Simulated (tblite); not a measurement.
# C6H11NS2Si: the cost of one run

Programs: tblite 0.8.0 and PySCF 2.14.0, with density-fitted response routines of our own. Each step states its level of theory. These are calculated values for one molecule in the gas phase, unless marked as measured. Atoms count from 0, in the outputs and in this text.

## Step 1: The molecule as given

21 atoms, charge 0, multiplicity 1; geometry from: force field or distance geometry start.

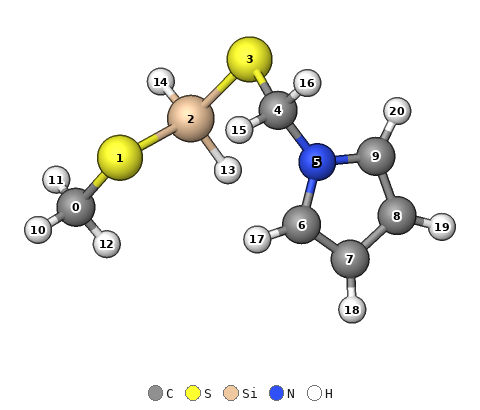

As it starts; carbon grey, sulfur yellow, silicon light orange, nitrogen blue, hydrogen white, atoms numbered.

## Step 2: Optimising the geometry with GFN2-xTB

What the job is given:

```
{"job": {"kind": "relax", "xc": "GFN2-xTB", "basis": "xTB"}, "charge": 0, "multiplicity": 1}
C      3.859400     0.401400    -0.214900
S      2.663200    -0.758100     0.481800
Si     1.273000    -1.049500    -1.100200
S     -0.260100    -2.376100    -0.443800
C     -0.939200    -1.574800     1.040700
N     -1.577900    -0.285900     0.772500
C     -1.122300     0.929600     1.232800
C     -1.989500     1.903200     0.802700
C     -3.009600     1.247700     0.061800
C     -2.739200    -0.099100     0.074000
H      4.621900     0.620800     0.525100
H      4.328600    -0.021800    -1.098600
H      3.352000     1.344100    -0.472100
H      0.697800     0.263400    -1.490400
H      1.975600    -1.633900    -2.254600
H     -0.169600    -1.432200     1.810000
H     -1.711000    -2.213800     1.468300
H     -0.225000     0.998500     1.834700
H     -1.911400     2.962600     1.001200
H     -3.859500     1.718100    -0.415100
H     -3.266000    -0.927400    -0.367800
```

Run with:

```
OMP_NUM_THREADS=1 python probes_run.py task.json out
```

One launch serves the whole session: the jobs run in the order shown.

**Question.** How long does this first job take on 1 thread of Arm Neoverse N1, shared host, and how much memory does it need?

About 2 s, with a peak of 0.18 GiB.
